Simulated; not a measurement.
**Single-point calculation of Yb**

Yb (3 atoms in the cell), computed with DFT, PBEsol, PAW with the program's default frozen-core files, scalar-relativistic, no spin polarisation.

It belongs to a series of runs on one base structure; here: bulk in the slab's orientation, PAW files. Figures and captions count atoms from 1; the log counts them from 0 in places.

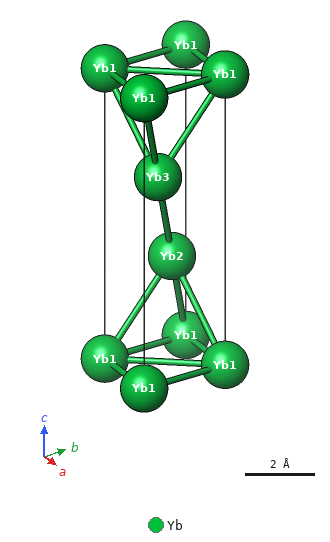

Fig. 1: The structure as given in the input (ball-and-stick view of the cell of the calculation, seen slightly off an axis; atoms are numbered from 1 in the order of the input). An atom can appear more than once, as a periodic image.

**Summary**

| quantity | value |
| --- | --- |
| outcome | converged |
| space group (tolerance 0.01 Å) | Fm-3m (225) |
| electrons treated | 72 |
| free energy | −41029.5682 eV |
| Fermi energy | 11.793 eV |
| pressure | −0.01 GPa |
| largest force (length of the vector) | under 0.001 eV/Å |
| hardware | 2 threads of Intel Xeon @ 2.50GHz (Skylake/Cascade Lake), 32 GiB of memory available, shared host |
| wall time | 16 s (CPU time 31 s) |
| peak memory | 0.55 GiB |

**Input file**
```yaml
crystal:
  lattice:
    - [0.0, 2.5346897553, -2.5346897553]
    - [-2.5346897553, 0.0, 2.5346897553]
    - [5.0693795106, 5.0693795106, 5.0693795106]
  atoms:
    - { symbol: Yb, position: [0.0, 0.0, 0.0] }
    - { symbol: Yb, position: [0.333333333, 0.666666667, 0.333333333] }
    - { symbol: Yb, position: [0.666666667, 0.333333333, 0.666666667] }
kpoints:
  mp_grid: { grid: [12, 12, 4] }
scf:
  occupations: { method: fermi_dirac, width: 0.08 }
hamiltonian:
  xc: pbesol
  pseudopotentials: { kind: paw }
output:
  forces: true
  stress: true
  eigenvalues: true
  write_density: true
  write_potential: true
  elf: true
  volumetric_format: npy
```

Command:
```bash
dft run input.yaml --threads 2 --pin off --max-ram 6144MiB --backend cpu --events-out ev --progress --plain --runs-dir out
```

**The program's output**
```
Engine: dft, x86_64-unknown-linux-gnu
Pseudopotentials: kind: paw
Pseudopotential: Yb, paw, valence charge 24, recommended cutoff 420 eV (normal), Yb.paw
Functional definition: PBEsol
  exchange = pbesol_x
  correlation = pbesol_c
Crystal: 3 atoms, lattice volume = 97.707 Å³
Basis set: ecut = 420 eV, 1835 PW (Γ), exchange–correlation on 48×48×120 points (8 copies of the dense FFT grid, shifted against one another)
Bands: 44, of which v1, the nominal top of the filled ones, is band 36 counted from 1 (35 counted from 0)
Symmetry: 36 space group operations
Space group: Fm-3m (ITA 225), of the structure as read, at distance tolerance 4.6e-5 Å
k-points: 69 of 576
Non-local potential: Yb, projectors of the file, l = 0: 3, l = 1: 2, l = 2: 2, l = 3: 3
PAW form: soft (Blöchl's): semilocal exchange-correlation on the pseudo side does not see the compensation charge
PAW frozen core: Yb, regenerated for the run's functional, and the local potential with it (the file was generated under x = pbe(κ = 0.804, μ = 0.2195149727645171), c = pbe(β = 0.06672455060314922))
PAW one-centre angular grid: Yb, 590 points (default); XC on 64 Gauss nodes
Initial density: superposition of atomic densities (neutral atoms: chi_scale 0, normalization atom), corrected by the library's trained network
Initial wavefunctions: pseudopotential atomic-orbital guess
Functional: x = pbesol(κ = 0.804, μ = 0.12345679012345678), c = pbesol(β = 0.046)
SCF iter   1: F=—  HF=-41029.581317 eV  |F-HF|=—  |Δ(HF+E_count)|=         —  Δρ=6.25e-3  dr2=2.92e-2  ethr=1.77e-3  ⟨swp⟩=6.2  Hψ=11453  notcnv=0
preconditioner: auto → Kerker (q_TF=auto, 2.593 Å⁻¹)  [metal: Δε(μ)=0.001 eV  Ē_g=8.912 eV  σ=0.080 eV  W_gap=0.00  n_scr=36 (ndim 8)  ℏωp=30.5 eV  f_vac=0.000  D(μ)=4.59/eV (n_scr^D=38)]
SCF iter   2: F=—  HF=-41029.569729 eV  |F-HF|=—  |Δ(HF+E_count)|=   1.16e-2  Δρ=2.47e-3  dr2=5.33e-3  ethr=4.06e-5  ⟨swp⟩=2.2  Hψ=6158  notcnv=0
SCF iter   3: F=—  HF=-41029.568429 eV  |F-HF|=—  |Δ(HF+E_count)|=   1.30e-3  Δρ=1.09e-3  dr2=1.54e-3  ethr=7.40e-6  ⟨swp⟩=1.2  Hψ=3155  notcnv=0
SCF iter   4: F=—  HF=-41029.568198 eV  |F-HF|=—  |Δ(HF+E_count)|=   2.31e-4  Δρ=2.61e-4  dr2=1.24e-4  ethr=2.13e-6  ⟨swp⟩=2.0  Hψ=4805  notcnv=0
SCF iter   5: F=—  HF=-41029.568229 eV  |F-HF|=—  |Δ(HF+E_count)|=   3.07e-5  Δρ=1.03e-4  dr2=1.55e-5  ethr=1.72e-7  ⟨swp⟩=2.2  Hψ=4189  notcnv=0
SCF iter   6: F=—  HF=-41029.568230 eV  |F-HF|=—  |Δ(HF+E_count)|=   1.31e-6  Δρ=2.81e-5  dr2=9.94e-7  ethr=2.15e-8  ⟨swp⟩=2.0  Hψ=5387  notcnv=0
SCF iter   7: F=—  HF=-41029.568229 eV  |F-HF|=—  |Δ(HF+E_count)|=   1.14e-6  Δρ=1.11e-5  dr2=1.22e-7  ethr=1.38e-9  ⟨swp⟩=2.0  Hψ=5667  notcnv=0
SCF iter   8: F=-41029.568229 eV  HF=-41029.568229 eV  |F-HF|=4.99e-8  |Δ(HF+E_count)|=   1.22e-7  Δρ=2.71e-6  dr2=8.06e-9  ethr=1.39e-10  ⟨swp⟩=12.6  Hψ=29033  notcnv=0
SCF 1 converged in 8 iterations: F = -41029.568229 eV  dr2 = 8.06e-9
  greatest PAW one-centre occupation: 0.997 electrons in one spin orbital (limit 2), on the Yb atom at site 2 (counted from 0), in its partial waves of l = 0
```

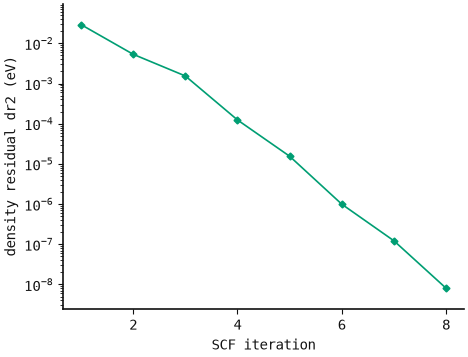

Fig. 2: Convergence of the self-consistent field: density residual dr2 against the SCF iteration. The residual falls at every step.

```
SCF converged after 8 iterations
Free energy (F): -41029.568229 eV
Harris-Foulkes:  -41029.568229 eV  (|F-HF|=4.99e-8)
Internal energy: -41029.423810 eV  (E = F + TS)
E sigma→0 (E₀):  -41029.496019 eV
Entropy (-TS):   -0.144419 eV (-48.140 meV/atom)
Fermi energy:    11.793333 eV
--- Per-component energies (eV) ---
  E_band       = 77.516116
  E_kinetic    = 1069.234834
  E_local      = -18237.649925  (includes V_loc(G=0)·N_el)
  E_nonlocal   = 1656.509798
  E_hartree    = 7924.671739
  E_xc         = -487.140926
  E_vxc        = -609.528441  (∫ρ·V_xc dr)
  E_paw        = -21706.248069  (= ΣΔE_a)
  E_vpaw       = 349.594093  (= ΣTr[D̂ρ^β])
  E_aug_tail   = 0.000008  (compensation charges beyond the density's cutoff)
  E_ewald      = -11252.188850
  E_core_change = 3.387582  (= ΣΔE_core)
  E_smearing   = -0.144419  (= −TS)
  E_closure    = 0.000000  (closes the sum)
  Σ components = -41029.568229   (vs F -41029.568229, Δ=0.00e0)
--- Forces (eV/Å), atoms counted from 1 ---
  atom   1  Yb    -0.00000000     0.00000000     0.00000000
  atom   2  Yb     0.00000000     0.00000000     0.00000000
  atom   3  Yb     0.00000000    -0.00000000     0.00000000
  max |Σ_I F_I| component: 7.08e-29 eV/Å
--- Stress (GPa, compression-positive) ---
       -0.011206       0.005102       0.005102
        0.005102      -0.011206       0.005102
        0.005102       0.005102      -0.011206
  P = ⅓ Tr σ = -0.0112 GPa (-0.112 kbar)
--- Band table (eV; the first three rows and the last of 69) ---
  k-point 0: bands = ["-39.8054", "-39.7856", "-39.7856", "-12.2953", "-12.2953", "-11.9815", "-11.9815", "-11.9815", "-11.9815", "-11.9340", "-11.9337", "-11.9337", "6.3854", "8.7364", "8.7364", "11.1774", "11.2153", "11.2153", "11.2571", "11.2571", "11.2903", "11.2903", "11.2904", "11.3046", "11.3046", "11.3046", "11.3046", "11.3628", "11.3628", "11.3628", "11.3628", "11.4117", "11.4117", "11.4118", "11.4150", "11.4150", "12.8473", "12.8473", "14.7132", "14.7134", "14.7134", "14.7640", "14.7640", "14.7640"]
  k-point 1: bands = ["-39.8037", "-39.7923", "-39.7808", "-12.3793", "-12.1781", "-11.9930", "-11.9930", "-11.9675", "-11.9656", "-11.9656", "-11.9380", "-11.9380", "6.5647", "7.8497", "9.4978", "11.1790", "11.1977", "11.2161", "11.2649", "11.2717", "11.2868", "11.2894", "11.2894", "11.2948", "11.2948", "11.3183", "11.3183", "11.3520", "11.3520", "11.3807", "11.3807", "11.4006", "11.4006", "11.4121", "11.4139", "11.4158", "12.5152", "13.3516", "14.4832", "14.5546", "14.5546", "14.8060", "14.8060", "14.9815"]
  k-point 2: bands = ["-39.7989", "-39.7989", "-39.7790", "-12.4096", "-12.0578", "-12.0578", "-11.9973", "-11.9973", "-11.9497", "-11.9497", "-11.9497", "-11.9497", "7.0781", "7.0781", "9.8116", "11.1850", "11.1850", "11.2093", "11.2773", "11.2773", "11.2839", "11.2839", "11.2854", "11.3072", "11.3072", "11.3072", "11.3072", "11.3741", "11.3741", "11.3741", "11.3741", "11.3882", "11.3882", "11.4128", "11.4128", "11.4160", "12.4004", "13.9475", "13.9475", "14.4744", "14.4744", "14.9854", "14.9854", "14.9854"]
  k-point 68: bands = ["-39.7725", "-39.7725", "-39.7725", "-12.3023", "-12.3023", "-12.3023", "-12.1836", "-12.1836", "-12.1836", "-12.0657", "-12.0657", "-12.0657", "11.1541", "11.1541", "11.1541", "11.2055", "11.2055", "11.2055", "11.2946", "11.2946", "11.2946", "11.2948", "11.2948", "11.2948", "11.3150", "11.3150", "11.3150", "11.3327", "11.3327", "11.3327", "11.3782", "11.3782", "11.3782", "11.7628", "11.7628", "11.7628", "11.8334", "11.8334", "11.8334", "13.0238", "13.0238", "13.0238", "15.5140", "15.5140"]
```

**File rho_z.tsv**
```
# z_ang	rho[e/angstrom^3]
# format = dft-planar-average/11
# lattice	0.000000000	2.534689755	-2.534689755
# lattice	-2.534689755	0.000000000	2.534689755
# lattice	5.069379511	5.069379511	5.069379511
# sites	3
# site	70	0.000000000	0.000000000	0.000000000
# site	70	0.000000000	2.534689755	2.534689755
# site	70	2.534689755	5.069379511	2.534689755
0.000000	2.397816e0
0.146340	2.163062e0
0.292681	1.599674e0
0.439021	9.963824e-1
0.585362	5.549136e-1
0.731702	3.052457e-1
0.878042	1.841538e-1
1.024383	1.281797e-1
1.170723	1.025006e-1
1.317063	9.161501e-2
1.463404	8.867076e-2
1.609744	9.161501e-2
1.756085	1.025006e-1
1.902425	1.281797e-1
2.048765	1.841538e-1
2.195106	3.052457e-1
2.341446	5.549136e-1
2.487786	9.963824e-1
2.634127	1.599674e0
2.780467	2.163062e0
2.926808	2.397816e0
3.073148	2.163062e0
3.219488	1.599674e0
3.365829	9.963824e-1
3.512169	5.549136e-1
3.658510	3.052457e-1
3.804850	1.841538e-1
3.951190	1.281797e-1
4.097531	1.025006e-1
4.243871	9.161501e-2
4.390211	8.867076e-2
4.536552	9.161501e-2
4.682892	1.025006e-1
4.829233	1.281797e-1
4.975573	1.841538e-1
5.121913	3.052457e-1
5.268254	5.549136e-1
5.414594	9.963824e-1
5.560934	1.599674e0
5.707275	2.163062e0
5.853615	2.397816e0
5.999956	2.163062e0
6.146296	1.599674e0
6.292636	9.963824e-1
6.438977	5.549136e-1
6.585317	3.052457e-1
6.731658	1.841538e-1
6.877998	1.281797e-1
7.024338	1.025006e-1
7.170679	9.161501e-2
7.317019	8.867076e-2
7.463359	9.161501e-2
7.609700	1.025006e-1
7.756040	1.281797e-1
7.902381	1.841538e-1
8.048721	3.052457e-1
8.195061	5.549136e-1
8.341402	9.963824e-1
8.487742	1.599674e0
8.634082	2.163062e0
```

**File v_z.tsv**
```
# z_ang	v_es[eV]	v_tot[eV]
# format = dft-planar-average/11
# xc	pbesol
# density_cutoff_ev	1680
# datasets	Yb=:simpson_from_first_knot:soft:shift=-1272958
# lattice	0.000000000	2.534689755	-2.534689755
# lattice	-2.534689755	0.000000000	2.534689755
# lattice	5.069379511	5.069379511	5.069379511
# sites	3
# site	70	0.000000000	0.000000000	0.000000000
# site	70	0.000000000	2.534689755	2.534689755
# site	70	2.534689755	5.069379511	2.534689755
0.000000	-1.719886e0	-1.352935e1
0.146340	-1.227480e0	-1.291768e1
0.292681	1.557923e-1	-1.118032e1
0.439021	2.177168e0	-8.597943e0
0.585362	4.522924e0	-5.539866e0
0.731702	6.928917e0	-2.371110e0
0.878042	9.153058e0	5.571838e-1
1.024383	1.088773e1	2.846176e0
1.170723	1.193861e1	4.240214e0
1.317063	1.246363e1	4.885573e0
1.463404	1.263702e1	5.062921e0
1.609744	1.246363e1	4.885573e0
1.756085	1.193861e1	4.240214e0
1.902425	1.088773e1	2.846176e0
2.048765	9.153058e0	5.571838e-1
2.195106	6.928917e0	-2.371110e0
2.341446	4.522924e0	-5.539866e0
2.487786	2.177168e0	-8.597943e0
2.634127	1.557923e-1	-1.118032e1
2.780467	-1.227480e0	-1.291768e1
2.926808	-1.719886e0	-1.352935e1
3.073148	-1.227480e0	-1.291768e1
3.219488	1.557923e-1	-1.118032e1
3.365829	2.177168e0	-8.597943e0
3.512169	4.522924e0	-5.539866e0
3.658510	6.928917e0	-2.371110e0
3.804850	9.153058e0	5.571838e-1
3.951190	1.088773e1	2.846176e0
4.097531	1.193861e1	4.240214e0
4.243871	1.246363e1	4.885573e0
4.390211	1.263702e1	5.062921e0
4.536552	1.246363e1	4.885573e0
4.682892	1.193861e1	4.240214e0
4.829233	1.088773e1	2.846176e0
4.975573	9.153058e0	5.571838e-1
5.121913	6.928917e0	-2.371110e0
5.268254	4.522924e0	-5.539866e0
5.414594	2.177168e0	-8.597943e0
5.560934	1.557923e-1	-1.118032e1
5.707275	-1.227480e0	-1.291768e1
5.853615	-1.719886e0	-1.352935e1
5.999956	-1.227480e0	-1.291768e1
6.146296	1.557923e-1	-1.118032e1
6.292636	2.177168e0	-8.597943e0
6.438977	4.522924e0	-5.539866e0
6.585317	6.928917e0	-2.371110e0
6.731658	9.153058e0	5.571838e-1
6.877998	1.088773e1	2.846176e0
7.024338	1.193861e1	4.240214e0
7.170679	1.246363e1	4.885573e0
7.317019	1.263702e1	5.062921e0
7.463359	1.246363e1	4.885573e0
7.609700	1.193861e1	4.240214e0
7.756040	1.088773e1	2.846176e0
7.902381	9.153058e0	5.571838e-1
8.048721	6.928917e0	-2.371110e0
8.195061	4.522924e0	-5.539866e0
8.341402	2.177168e0	-8.597943e0
8.487742	1.557923e-1	-1.118032e1
8.634082	-1.227480e0	-1.291768e1
```

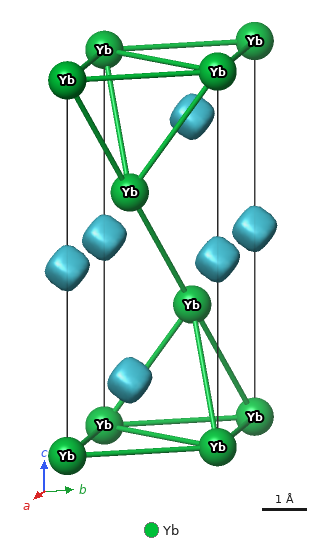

Fig. 3: Isosurface of the electron localisation function at 0.55 (cyan), seen slightly off an axis. Only the valence region is drawn (cores and ρ < 0.01 e/Å³ removed). Sticks mark near contacts. The outline is the calculation cell. Profiles from the grid: Yb–Yb (3.58 Å): the ELF is about 0.20 at the midpoint; no localised pair between them. The fields are those of the smooth PAW valence density.

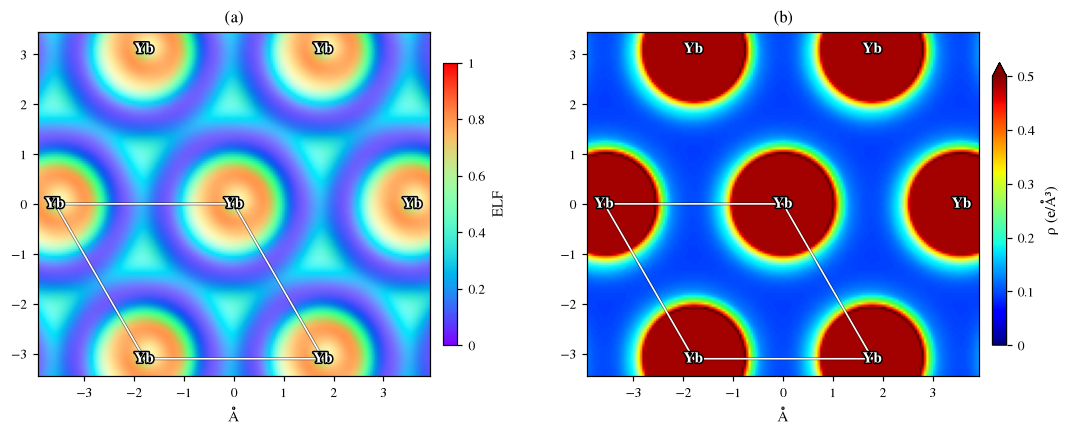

Fig. 4: (a) electron localisation function; (b) valence pseudo-density on the (001) plane of the calculation cell. Yb–Yb (3.58 Å): ρ at the midpoint is about 0.09 e/Å³; the ELF is about 0.20 at the midpoint; no localised pair between them. Away from the nuclei the density in this plane falls to 0.08 e/Å³ at its lowest. The strong features right at Yb lie inside the PAW spheres (semicore, d or f shells) and say nothing about bonding.
